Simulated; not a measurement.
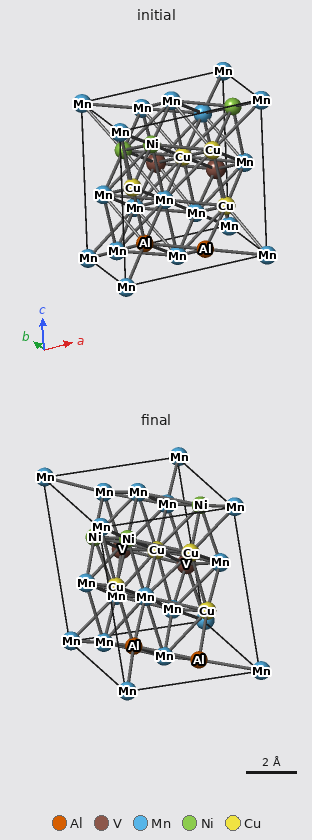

The structure of crystalline Mn9Al2V2Cu4Ni3 (a generated structure, set up in P1) (coarse preliminary run) before (top) and after (bottom) a relaxation, at one scale.

Style: ball-and-stick. Shown: the cell of the calculation, slightly off an axis.

Case: elements placed on the bcc lattice with like neighbours.

These are results of an electronic-structure code, DFT PBE, scalar-relativistic, plane waves, PAW, not measurements. Settings: plane-wave cutoff 420 eV; k-point mesh 2 × 2 × 2; occupations gaussian; smearing width 0.1 eV; mesh shifted by (0.5, 0.5, 0.5); collinear spin; cell and atoms relaxed; force threshold 0.04 eV/Å; at most 50 steps.

What changed between the two?

Answer. The atom that moves furthest relative to the cell is a V atom (0.20 Å along [0 −3 −1]). By element the largest moves are V 0.20 Å, Mn 0.16 Å, Al 0.15 Å, Cu 0.11 Å, Ni 0.08 Å. Cell: a 6.323 → 5.813 Å (−8.1 %), b 6.323 → 6.812 Å (+7.7 %), c 6.323 → 6.774 Å (+7.1 %), α 80.9° → 66.4°, β 80.9° → 89.5°, γ 80.9° → 89.6°. Volume +0.7 %. Some distances before and after: Cu–Mn 2.873 → 3.636 Å, Cu–Mn 2.911 → 3.672 Å, Mn–Ni 2.886 → 3.632 Å, Al–Mn 2.883 → 3.605 Å. The space group stays P1 (No. 1). The energy falls by 1.248 eV per cell of the calculation in 16 accepted moves (24 points after the start). Largest force component: 1.1 eV/Å at the start, 0.0076 eV/Å at the end. The pressure goes from 0.02 to 0.02 GPa. The line search rejected the trial steps at points 7, 10, 16, 18, 22 of the run. The SCF was repeated 3 times at an unchanged geometry on a basis and grid sized afresh for the cell, which shifted the energy by 79.3 meV per cell of the calculation at most. The program noted that the starting moments weren't kept.

Limits of the set-up: the k-point mesh is coarse for a cell with partly filled bands.

Run time: the PBE cell relaxation behind this (20 atoms in its input) needed 6.3 min on 4 threads of AMD EPYC 9R45 (Zen 5), with a peak memory of 1.6 GiB. The command was `dft run input.yaml --threads 4 --pin off --max-ram 9216MiB --backend cpu --events-out ev --progress --plain --runs-dir out`. The host was shared with other jobs. The program was a development build.
